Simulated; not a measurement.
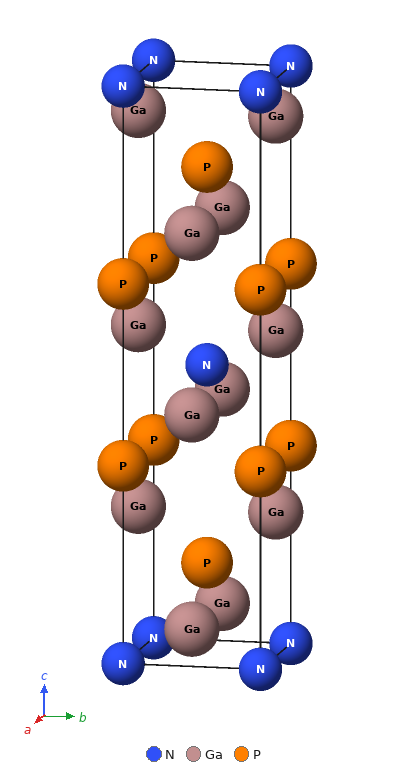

The image is a spheres-only drawing of a crystal, viewed slightly off an axis. The frame is the conventional unit cell; atoms at its boundary are shown with their periodic copies.

Ga₃P₂N, space group I-4m2 (No. 119), a = 3.649 Å, b = 3.649 Å, c = 15.256 Å, α = 90.00°, β = 90.00°, γ = 90.00°. Provenance: a structure type filled with these elements by a generator (whether the compound takes this form wasn't checked). Earlier steps of the study, as a rule a relaxation of our own, may have changed the cell and positions, so they can lie some per cent off the listed ones. A calculation with the program used it as input.

This one geometry was computed with an electronic-structure code (DFT, plane waves, PAW) at five levels of theory: HSE06, PBE with spin-orbit coupling, PBE0, r2SCAN and PBE. It was relaxed beforehand with r2SCAN.

Which level gives the highest pressure at this volume, and what does that say about its equilibrium volume?

Highest: PBE with spin-orbit coupling (3.3 GPa) and PBE (3.3 GPa), which points to the largest equilibrium volume. Lowest, with the smallest volume: HSE06 (0.5 GPa), PBE0 (0.3 GPa) and r2SCAN (0.0 GPa). Levels within 0.5 GPa of each other can't be told apart.

How does the band gap change with the level of theory?

PBE with spin-orbit coupling: a gap of 0.27 eV, direct; PBE: a gap of 0.29 eV, direct; r2SCAN: a gap of 0.61 eV, direct; HSE06: a gap of 1.06 eV, direct; PBE0: a gap of 1.70 eV, direct.

Collect the results in a table.

| level | cutoff (eV) | k-mesh of the run's cell | gap (eV) | pressure (GPa) |
| --- | --- | --- | --- | --- |
| HSE06 | 420 | 6×6×6 | 1.06 | 0.5 |
| PBE with spin-orbit coupling | 420 | 10×10×10 | 0.27 | 3.3 |
| PBE0 | 420 | 6×6×6 | 1.70 | 0.3 |
| r2SCAN | 500 | 10×10×10 | 0.61 | 0.0 |
| PBE | 420 | 10×10×10 | 0.29 | 3.3 |

Gaps are taken on the k-mesh, the band path or extra points of each run.

Time and hardware: 5 timed runs behind this (inputs of 6 atoms) needed 14 s to 3.8 min of wall time each (median 58 s), on 4 threads of Arm Neoverse V2. Of these: PBE band structure, 14 s; r2SCAN single point, 21 s; HSE06 single point, 3.6 min; PBE0 single point, 3.8 min. Launch command: `dft run input.yaml --threads 4 --pin off --max-ram 6451MiB --backend cpu --events-out ev --progress --plain --runs-dir out`. This isn't a like-for-like benchmark. The hosts were shared, so the times are rough. The program was a development build.
